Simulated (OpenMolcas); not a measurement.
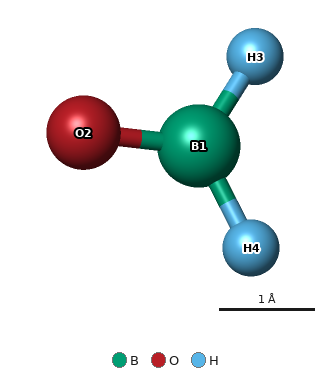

*The structure as given in the input (ball-and-stick view, seen at a tilt; atoms are numbered from 1 in the order of the input).*

Excited-state calculation, with input and output: BH₂O (part 1 of 4)

BH₂O, multiplicity 2, computed with NEVPT2/ANO-R2, sfX2C (OpenMolcas 26.06).

The geometry comes from this level: PBE0-D4/def2-TZVP.

**What the program printed**
```
--- Start Module: gateway ---

                                              &GATEWAY

                       available to each process: 1.9 GB of memory, 1 thread

++    Symmetry information:
      ---------------------

                    Character Table for C1

                             E
                    a        1  x, y, xy, Rz, z, xz, Ry, yz, Rx, I
--

++    Basis set information:
      ----------------------

      Basis set label: B.ANO-R...4S4P2D1F.

      Electronic valence basis set:
      ------------------
      Associated Effective Charge   5.000000 au
      Associated Actual Charge      5.000000 au
      Nuclear Model: Finite nucleus - Gaussian distribution
        Gaussian exponent, Xi/bohr**(-2):  7.11787E+08

      Shell  nPrim  nBasis  Cartesian Spherical Contaminant
         s      12       4        X
         p       7       4        X
         d       3       2                 X
         f       2       1                 X

      Basis set label: O.ANO-R...4S4P2D1F.

      Electronic valence basis set:
      ------------------
      Associated Effective Charge   8.000000 au
      Associated Actual Charge      8.000000 au
      Nuclear Model: Finite nucleus - Gaussian distribution
        Gaussian exponent, Xi/bohr**(-2):  5.86314E+08

      Shell  nPrim  nBasis  Cartesian Spherical Contaminant
         s      13       4        X
         p       8       4        X
         d       4       2                 X
         f       3       1                 X

      Basis set label: H.ANO-R...3S2P1D.

      Electronic valence basis set:
      ------------------
      Associated Effective Charge   1.000000 au
      Associated Actual Charge      1.000000 au
      Nuclear Model: Finite nucleus - Gaussian distribution
        Gaussian exponent, Xi/bohr**(-2):  2.12482E+09

      Shell  nPrim  nBasis  Cartesian Spherical Contaminant
         s       7       3        X
         p       4       2        X
         d       2       1                 X
--

++    Molecular structure info:
      -------------------------

                    ************************************************
                    **** Cartesian Coordinates / bohr, angstrom ****
                    ************************************************

     Center  Label                x              y              z                     x              y              z
        1      B1              -0.002079      -0.019464      -0.028535             -0.001100      -0.010300      -0.015100
        2      O2               1.937536      -0.644019       1.279156              1.025300      -0.340800       0.676900
        3      H3              -1.989126      -1.110592       0.286482             -1.052600      -0.587700       0.151600
        4      H4               0.158548       1.660124      -1.575276              0.083900       0.878500      -0.833600

                    ***************************************
                    *    InterNuclear Distances / bohr    *
                    ***************************************

               1 B1            2 O2            3 H3            4 H4
    1 B1       0.000000
    2 O2       2.421204        0.000000
    3 H3       2.288701        4.076980        0.000000
    4 H4       2.288936        4.076966        3.969322        0.000000

                    *******************************************
                    *    InterNuclear Distances / angstrom    *
                    *******************************************

               1 B1            2 O2            3 H3            4 H4
    1 B1       0.000000
    2 O2       1.281246        0.000000
    3 H3       1.211128        2.157445        0.000000
    4 H4       1.211253        2.157438        2.100475        0.000000

                    **************************************
                    *    Valence Bond Angles / degree    *
                    **************************************
                          Atom centers                 Phi
                      2 O2       1 B1       3 H3       119.88
                      2 O2       1 B1       4 H4       119.87
                      3 H3       1 B1       4 H4       120.25
--

            Nuclear Potential Energy             25.06618593 au

--- Stop Module: gateway /rc=_RC_ALL_IS_WELL_ ---

--- Start Module: seward ---

                                              &SEWARD

                       available to each process: 1.9 GB of memory, 1 thread

               SEWARD will generate:
                  Multipole Moment integrals up to order  2
                  Kinetic Energy integrals
                  Nuclear Attraction integrals (finite nuclei - Gaussian type)
                  One-Electron Hamiltonian integrals
                  Velocity integrals
                  Relativistic X2C integrals
                  Orbital angular momentum around (  1.0036  -0.3433   0.6495 )
                  Velocity quadrupole around (  1.0036  -0.3433   0.6495 )
                  Atomic mean-field integrals
                  RI decomposed two-electron repulsion integrals stored Cholesky style
                   - acCD auxiliary basis
                   - CD Threshold:   1.00E-04

                   Integrals are discarded if absolute value <: 1.00E-14
                   Integral cutoff threshold is set to       <: 1.00E-16

            Nuclear Potential Energy             25.06618593 au

      Basis set specifications :
      Symmetry species         a
      Basis functions           94

--- Stop Module: seward /rc=_RC_ALL_IS_WELL_ ---
--- Module seward spent 1 second ---

--- Start Module: rasscf ---

                                              &RASSCF

                       available to each process: 1.9 GB of memory, 1 thread

      Header of the ONEINT file:
      --------------------------

      OrdInt status: non-squared

      Cartesian coordinates in angstrom:
      -----------------------------------------------------
      No.  Label        X            Y            Z
      -----------------------------------------------------
       1   B1        -0.00110000  -0.01030000  -0.01510000
       2   O2         1.02530000  -0.34080000   0.67690000
       3   H3        -1.05260000  -0.58770000   0.15160000
       4   H4         0.08390000   0.87850000  -0.83360000
      -----------------------------------------------------
      Nuclear repulsion energy =   25.06618593

++    Wave function specifications:
      -----------------------------

      Number of closed shell electrons          10
      Number of electrons in active shells       5
      Max number of holes in RAS1 space          0
      Max nr of electrons in RAS3 space          0
      Number of inactive orbitals                5
      Number of active orbitals                  5
      Number of secondary orbitals              84
      Spin quantum number                      0.5
      State symmetry                             1
--

++    Orbital specifications:
      -----------------------

      Symmetry species                           1
                                                 a
      Frozen orbitals                            0
      Inactive orbitals                          5
      Active orbitals                            5
      RAS1 orbitals                              0
      RAS2 orbitals                              5
      RAS3 orbitals                              0
      Secondary orbitals                        84
      Deleted orbitals                           0
      Number of basis functions                 94
--

++    CI expansion specifications:
      ----------------------------

      Number of CSFs                            75
      Number of determinants                   100
      Number of root(s) required                 6
      Root chosen for geometry opt.              6
      CI roots used                              1     2     3     4     5     6
      weights                                0.167 0.167 0.167 0.167 0.167 0.167
      highest root included in the CI            6
      max. size of the explicit Hamiltonian     75
--

++    Optimization specifications:
      ----------------------------

      RASSCF algorithm: LK RI/DF
      Maximum number of macro iterations       200
      Maximum number of SX iterations          100
      Threshold for RASSCF energy            1.000E-08
      Threshold for max MO rotation          1.000E-01
      Threshold for max BLB element          1.000E-04
      Level shift parameter                  5.000E-01
      Make Quasi-Newton update
--

      The MO-coefficients are taken from the file:
      step2.RasOrb
      Title: RASSCF average (pseudo-natural) orbitals

      Total molecular charge    0.00

      ************************************************************************************************************************
      *                                            Wave function control section                                             *
      ************************************************************************************************************************

                                         RASSCF iterations: Energy and convergence statistics
                                         ----------------------------------------------------

          iter iter root      energy       change     param      element    value   shift minimum  type update hh:mm:ss
 Nr of preliminary CI iterations:   1
        1   1    3    0  -100.61976001    0.00E+00  -8.28E-06    5  10 1  3.90E-06   0.35   0.00    SX    NO    0:00:00
        2   1    3    0  -100.61976001   -1.28E-10  -5.92E-06    5  10 1  2.08E-06   0.35   0.00    SX    NO    0:00:00
        3   1    2    0  -100.61976001   -3.90E-11  -4.27E-06    5  10 1  1.10E-06   0.35   0.00    SX    NO    0:00:00
        4   1    2    0  -100.61976001   -1.48E-11  -3.10E-06    5  10 1  5.93E-07   0.35   0.00    SX    NO    0:00:00
      Convergence after  4 iterations
        5   1    2    0  -100.61976001   -7.13E-12  -3.10E-06    5  10 1  3.25E-07   0.35   0.00    SX    NO    0:00:00

      ************************************************************************************************************************
                                                      Wave function printout:
                       occupation of active orbitals, and spin coupling of open shells (u,d: Spin up or down)
      ************************************************************************************************************************

      Note: transformation to natural orbitals
      has been made, which may change the order of the CSFs.

      printout of CI-coefficients larger than  0.05 for root  1
      energy=    -100.804031
      conf/sym  11111     Coeff  Weight
             1  22u00  -0.90135 0.81244
             2  2u200   0.40331 0.16265
            12  ud2u0   0.08316 0.00691
            20  uu2d0  -0.10692 0.01143
            38  02u20  -0.06889 0.00475

      printout of CI-coefficients larger than  0.05 for root  2
      energy=    -100.736458
      conf/sym  11111     Coeff  Weight
             3  u2200   0.99235 0.98475
            14  022u0   0.11460 0.01313

      printout of CI-coefficients larger than  0.05 for root  3
      energy=    -100.616686
      conf/sym  11111     Coeff  Weight
             1  22u00  -0.29432 0.08662
             2  2u200  -0.77515 0.60085
             8  u2du0   0.32445 0.10527
            12  ud2u0   0.14681 0.02155
            18  u2ud0  -0.37442 0.14019
            20  uu2d0  -0.15999 0.02560
            38  02u20  -0.12017 0.01444
            50  0u220  -0.06997 0.00490

      printout of CI-coefficients larger than  0.05 for root  4
      energy=    -100.568671
      conf/sym  11111     Coeff  Weight
             4  220u0  -0.91782 0.84239
             6  2udu0   0.16574 0.02747
            10  202u0   0.32930 0.10844
            16  2uud0  -0.07962 0.00634
            26  u2020   0.06339 0.00402
            34  udu20  -0.06705 0.00450
            42  uud20  -0.06189 0.00383

      printout of CI-coefficients larger than  0.05 for root  5
      energy=    -100.512228
      conf/sym  11111     Coeff  Weight
             2  2u200  -0.07460 0.00557
             8  u2du0  -0.77865 0.60629
            12  ud2u0  -0.25304 0.06403
            18  u2ud0  -0.55755 0.31086
            20  uu2d0  -0.10915 0.01191

      printout of CI-coefficients larger than  0.05 for root  6
      energy=    -100.480486
      conf/sym  11111     Coeff  Weight
             5  2200u  -0.92813 0.86143
             7  2ud0u   0.10760 0.01158
            11  2020u   0.31343 0.09824
            17  2uu0d  -0.07558 0.00571
            35  ududu  -0.09149 0.00837
            43  uuddu  -0.08173 0.00668
            58  0202u   0.05192 0.00270

      Natural orbitals and occupation numbers for root  1
      sym 1:   1.971806   1.980794   1.018410   0.028827   0.000162

      Natural orbitals and occupation numbers for root  2
      sym 1:   1.001427   1.998710   1.997061   0.002590   0.000211

      Natural orbitals and occupation numbers for root  3
      sym 1:   1.746288   1.122918   1.875921   0.254823   0.000050

      Natural orbitals and occupation numbers for root  4
      sym 1:   1.989078   1.754375   0.251125   1.005382   0.000040

      Natural orbitals and occupation numbers for root  5
      sym 1:   1.008131   1.991408   1.008342   0.992081   0.000038

      Natural orbitals and occupation numbers for root  6
      sym 1:   1.975234   1.774684   0.228136   0.021947   1.000000

      ************************************************************************************************************************
      *                                                    Final results                                                     *
      ************************************************************************************************************************

++    Final optimization conditions:
      ------------------------------

      Average CI energy                            -100.61976001
      RASSCF energy for state  6                   -100.48048612
      Super-CI energy                                -0.00000000
      RASSCF energy change                           -0.00000000
      Max change in MO coefficients              -8.762E-06
      Max non-diagonal density matrix element    -3.104E-06
      Maximum BLB matrix element                  3.254E-07
      (orbital pair   5,  10 in symmetry   1)
      Norm of electronic gradient            1.638E-01
--

      Final state energy(ies):
      ------------------------

::    RASSCF root number  1 Total energy:   -100.80403065
::    RASSCF root number  2 Total energy:   -100.73645792
::    RASSCF root number  3 Total energy:   -100.61668623
::    RASSCF root number  4 Total energy:   -100.56867066
::    RASSCF root number  5 Total energy:   -100.51222846
::    RASSCF root number  6 Total energy:   -100.48048612
      Von Neumann Entropy (Root   1) =  0.61905

      Mulliken population analysis for root number:  1
      -----------------------------------------------

++    Molecular charges:
      ------------------

      Mulliken charges per centre
      ---------------------------

                B1      O2      H3      H4
      Total    5.1274  8.2008  0.8359  0.8360

      N-E     -0.1274 -0.2008  0.1641  0.1640

      Total electronic charge=   15.000000

      Total            charge=   -0.000000
--

      Expectation values of various properties for root number:  1
      -----------------------------------------------------------

++    Molecular properties:
      ---------------------

      Charge (e):
                      =   -0.0000
      Dipole Moment (debye):
      Origin of the operator (angstrom)=    0.5311   -0.1816    0.3437
                   X= -6.4578E-01               Y=  2.0745E-01               Z= -4.3492E-01           Total=  8.0575E-01
      Quadrupole Moment (debye*angstrom):
      Origin of the operator (angstrom)=    0.5311   -0.1816    0.3437
                  XX= -1.2857E+01              XY=  2.1390E-01              XZ= -6.2089E-01              YY= -1.1986E+01
                  YZ=  3.3235E-01              ZZ= -1.2266E+01
      In traceless form (debye*angstrom)
                  XX= -7.3111E-01              XY=  3.2084E-01              XZ= -9.3134E-01              YY=  5.7519E-01
                  YZ=  4.9852E-01              ZZ=  1.5592E-01
--

      Mulliken spin population analysis for root number:  1
      ---------------------------------------------------

++    Molecular charges:
      ------------------

      Mulliken spin population per centre
      ---------------------------

                B1      O2      H3      H4
      Total    0.0523  0.8212  0.0633  0.0633

      Total electronic spin=    1.000000
--

      LoProp population analysis for root number:  1
      -----------------------------------------------

++    LoProp analysis:
      ----------------

++    Static properties:
      ------------------

      LoProp Charges per center

                   B1       O2       H3       H4
      Nuclear      5.0000   8.0000   1.0000   1.0000
      Electronic  -5.1954  -8.0973  -0.8536  -0.8537

      Total       -0.1954  -0.0973   0.1464   0.1463
--

      Natural Bond Order analysis for root number:  1

++    Natural Bond Order analysis
      ---------------------------
      Based on LoProp computed density
      -------------------------------------------------------------------------------------
      Atom A       Atom B       Bond Order
        B1           H4             0.776
      -------------------------------------------------------------------------------------
      NBO located      1.552 electrons involved in    1 bonds.
      NBO located      0.998 non-bonded electrons on atom B1
      NBO located      0.999 non-bonded electrons on atom O2
      The remaining    5.064 electrons are to be considered as diffuse
--

--
```

The OpenMolcas run behind this (4 atoms in its input) took 8.7 s of wall time on one thread of Intel Xeon 6975P-C (Granite Rapids). The command was `pymolcas step5.input > step5.log`. The host was shared with other jobs, which can slow a run.
